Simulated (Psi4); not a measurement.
# CH6BN− (SMILES [BH2-]NC): UOMP2/cc-pVDZ (density fitting for correlation)

Aim: the energy change on altering one bond length of CH6BN− at UOMP2/cc-pVDZ (density fitting for correlation), from 2 runs. Input form: an ASE script.

Program for the calculation: Psi4 1.11.

## 1. The molecule

CH6BN−: 9 atoms, total charge -1, spin state doublet. SMILES: `[BH2-]NC`. The coordinates come from a GFN2-xTB relaxation. This is one conformer, not always the lowest.

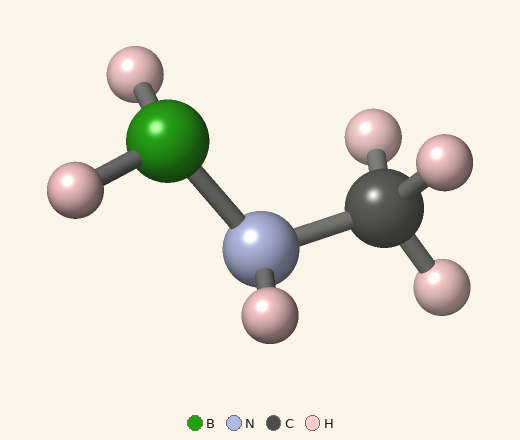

The structure, seen from a chosen angle (boron green, nitrogen light blue, carbon dark grey, hydrogen pink).

## 2. The energy at UOMP2/cc-pVDZ (density fitting for correlation)

ch6bn.xyz reads:

```xyz
9
CH6BN
B     -0.456320     0.668700    -1.196350
N     -0.238520     0.436010     0.349840
C      0.493030    -0.737430     0.704150
H     -1.253040    -0.177580    -1.642960
H     -0.846250     1.835380    -1.384020
H      0.223410     1.251260     0.750660
H     -0.012750    -1.603660     0.267280
H      1.560010    -0.782310     0.347900
H      0.530430    -0.890380     1.803490
```

run_ase.py reads:

```python
import numpy as np
from ase.calculators.psi4 import Psi4
from ase.io import read

mol = read('ch6bn.xyz')
calc = Psi4(atoms=mol, method='omp2', basis='cc-pVDZ', memory='1600MB', num_threads=1, charge=-1, multiplicity=2, label='psi4-calc', reference='uhf')
calc.psi4.set_options({'puream': True, 'e_convergence': 1e-09, 'd_convergence': 1e-08, 'scf_type': 'pk', 'num_frozen_docc': 3, 'maxiter': 200})
mol.calc = calc

print(f'energy: {mol.get_potential_energy():.6f} eV')
```

The run is started by

```bash
$ python run_ase.py
```

psi4-calc.dat:

```text
[...]
  Running in c1 symmetry.
[...]
  Nuclear repulsion =   68.874971085849580
[...]
  Multiplicity = 2
[...]
  Nalpha       = 13
  Nbeta        = 12
[...]
    Number of basis functions: 72
[...]
   @UHF iter   1:  -120.28294849559600   -7.59573e-01   6.40425e-03 ADIIS/DIIS
[...]
   @UHF iter  15:  -120.42515745314849   -1.74794e-12   4.80972e-09 DIIS
[...]
   @S^2 Observed:                7.551938079E-01
[...]
    Orbital Energies [Eh]
    ---------------------
    Alpha Occupied:
       1A    -15.307306     2A    -11.068339     3A     -7.331976
       4A     -0.948102     5A     -0.688243     6A     -0.466803
       7A     -0.416973     8A     -0.381622     9A     -0.336932
      10A     -0.243470    11A     -0.202632    12A     -0.179471
      13A     -0.003538
    Alpha Virtual:
      14A      0.356080    15A      0.407849    16A      0.416606
      17A      0.438284    18A      0.496220    19A      0.496993
      20A      0.504239    21A      0.575441    22A      0.686382
      23A      0.694781    24A      0.792535    25A      0.814459
[...]
  @UHF Final Energy:  -120.42515745314849
   => Energetics <=
    Nuclear Repulsion Energy =             68.8749710858495803
    One-Electron Energy =                -303.5718944976566149
    Two-Electron Energy =                 114.2717659586585484
    Total Energy =                       -120.4251574531484863
  UHF NO Occupations:
  HONO-2 :   11  A 1.9995585
  HONO-1 :   12  A 1.9983049
[...]
 Multipole Moments:
 ------------------------------------------------------------------------------------
     Multipole            Electronic (a.u.)      Nuclear  (a.u.)        Total (a.u.)
 ------------------------------------------------------------------------------------
 L = 1.  Multiply by 2.5417464519 to convert [e a0] to [Debye]
 Dipole X            :          0.0472036            0.8683410            0.9155446
 Dipole Y            :          0.7160694           -1.4438524           -0.7277830
 Dipole Z            :          0.6452546            1.2385245            1.8837791
 Magnitude           :                                                    2.2173213
[...]
	Warning: cc_lambda option is changed to TRUE
	For this residual convergence, default PCG convergence is:     1.00e-07
[...]
	DF-SCS-MP2 Total Energy (a.u.)     :  -120.84558446819116
	DF-SOS-MP2 Total Energy (a.u.)     :  -120.84609451800972
[...]
	DF-SCS-OMP2 Total Energy (a.u.)    :  -120.84894565949196
	DF-SOS-OMP2 Total Energy (a.u.)    :  -120.81589420413449
	DF-SCS(N)-OMP2 Total Energy (a.u.) :  -120.59452951373029
[...]
	DF-OMP2 Total Energy (a.u.)        :  -120.84906917442775
[...]
```

Standard output:

```text
energy: -3288.470672 eV
```

Run time: 27 s. Hardware: 1 thread of Intel Xeon Platinum 8488C (Sapphire Rapids), shared host; peak memory 0.28 GiB.

## 3. The distorted shape, same level

run_ase.py reads:

```python
import numpy as np
from ase.calculators.psi4 import Psi4
from ase import Atoms

mol = Atoms(['B', 'N', 'C', 'H', 'H', 'H', 'H', 'H', 'H'], positions=[
    [-0.501199, 0.852236, -2.515529],
    [-0.283399, 0.619546, -0.969339],
    [0.448151, -0.553894, -0.615029],
    [-1.297919, 0.005956, -2.962139],
    [-0.891129, 2.018916, -2.703199],
    [0.178531, 1.434796, -0.568519],
    [-0.057629, -1.420124, -1.051899],
    [1.515131, -0.598774, -0.971279],
    [0.530430, -0.890380, 1.803490],
])
calc = Psi4(atoms=mol, method='omp2', basis='cc-pVDZ', memory='1600MB', num_threads=1, charge=-1, multiplicity=2, label='ch6bn', reference='uhf')
calc.psi4.set_options({'puream': True, 'e_convergence': 1e-09, 'd_convergence': 1e-08, 'scf_type': 'pk', 'num_frozen_docc': 3, 'maxiter': 200})
mol.calc = calc

print(f'energy: {mol.get_potential_energy():.6f} eV')
```

The run is started by

```bash
$ python run_ase.py
```

ch6bn.dat:

```text
[...]
  Running in c1 symmetry.
[...]
  Nuclear repulsion =   66.147392394100038
[...]
  Multiplicity = 2
[...]
  Nalpha       = 13
  Nbeta        = 12
[...]
    Number of basis functions: 72
[...]
   @UHF iter   1:  -120.12207877505993   -9.93195e-01   6.35978e-03 ADIIS/DIIS
[...]
   @UHF iter  26:  -120.27864384782977   -2.54374e-12   4.57326e-09 DIIS
[...]
   @S^2 Observed:                8.191817849E-01
[...]
    Orbital Energies [Eh]
    ---------------------
    Alpha Occupied:
       1A    -15.412132     2A    -11.059578     3A     -7.490524
       4A     -1.012400     5A     -0.689061     6A     -0.545743
       7A     -0.453305     8A     -0.380822     9A     -0.367706
      10A     -0.319494    11A     -0.257695    12A     -0.158921
      13A     -0.046420
    Alpha Virtual:
      14A      0.212941    15A      0.344507    16A      0.389468
      17A      0.410209    18A      0.418123    19A      0.421258
      20A      0.454239    21A      0.556112    22A      0.613901
      23A      0.621940    24A      0.728928    25A      0.779855
[...]
  @UHF Final Energy:  -120.27864384782977
   => Energetics <=
    Nuclear Repulsion Energy =             66.1473923941000379
    One-Electron Energy =                -296.8818316528696641
    Two-Electron Energy =                 110.4557954109398423
    Total Energy =                       -120.2786438478297697
  UHF NO Occupations:
  HONO-2 :   11  A 1.9933849
  HONO-1 :   12  A 1.9737750
[...]
 Multipole Moments:
 ------------------------------------------------------------------------------------
     Multipole            Electronic (a.u.)      Nuclear  (a.u.)        Total (a.u.)
 ------------------------------------------------------------------------------------
 L = 1.  Multiply by 2.5417464519 to convert [e a0] to [Debye]
 Dipole X            :         -1.1838206            0.9055101           -0.2783106
 Dipole Y            :          3.3280135           -1.5958581            1.7321555
 Dipole Z            :         -6.3605076            2.3310773           -4.0294303
 Magnitude           :                                                    4.3947842
[...]
	Warning: cc_lambda option is changed to TRUE
	For this residual convergence, default PCG convergence is:     1.00e-07
[...]
	DF-SCS-MP2 Total Energy (a.u.)     :  -120.69944216789931
	DF-SOS-MP2 Total Energy (a.u.)     :  -120.70072942808227
[...]
	DF-SCS-OMP2 Total Energy (a.u.)    :  -120.71371600593309
	DF-SOS-OMP2 Total Energy (a.u.)    :  -120.67818616461388
	DF-SCS(N)-OMP2 Total Energy (a.u.) :  -120.44365803268329
[...]
	DF-OMP2 Total Energy (a.u.)        :  -120.71442140025083
[...]
```

On the terminal:

```text
energy: -3284.806719 eV
```

It took 68 s on 1 thread of Intel Xeon Platinum 8488C (Sapphire Rapids), shared host; peak memory 0.28 GiB.

## 4. What came out

Level: UOMP2/cc-pVDZ (density fitting for correlation), 3 core orbitals frozen.

| quantity | value |
| --- | --- |
| first shape: total energy | -120.84907 Eh |
| first shape: HOMO energy (Hartree–Fock orbitals) (highest over α and β) | -0.10 eV |
| first shape: LUMO energy (Hartree–Fock orbitals) (lowest over α and β) | 9.50 eV |
| first shape: correlation energy (3 core orbitals frozen) | -423.9 mEh |
| first shape: ⟨S²⟩ of the reference determinant | 0.755 |
| distorted shape: total energy | -120.71442 Eh |
| distorted shape: HOMO energy (Hartree–Fock orbitals) (highest over α and β) | 0.10 eV |
| distorted shape: LUMO energy (Hartree–Fock orbitals) (lowest over α and β) | 5.52 eV |
| distorted shape: correlation energy (3 core orbitals frozen) | -435.8 mEh |
| distorted shape: ⟨S²⟩ of the reference determinant | 0.819 |
| energy change with the C3–H9 bond stretched from 1.111 to 2.443 Å | 3.664 eV |

What this shows: With the C3–H9 bond stretched from 1.111 to 2.443 Å the energy rises by 3.66 eV (354 kJ/mol). The first shape isn't relaxed at this level, so the change isn't measured from a minimum. The HOMO (distorted shape) lies at positive energy, 0.10 eV: the electron is unbound at this level or held by a compact basis; values depend on the basis.
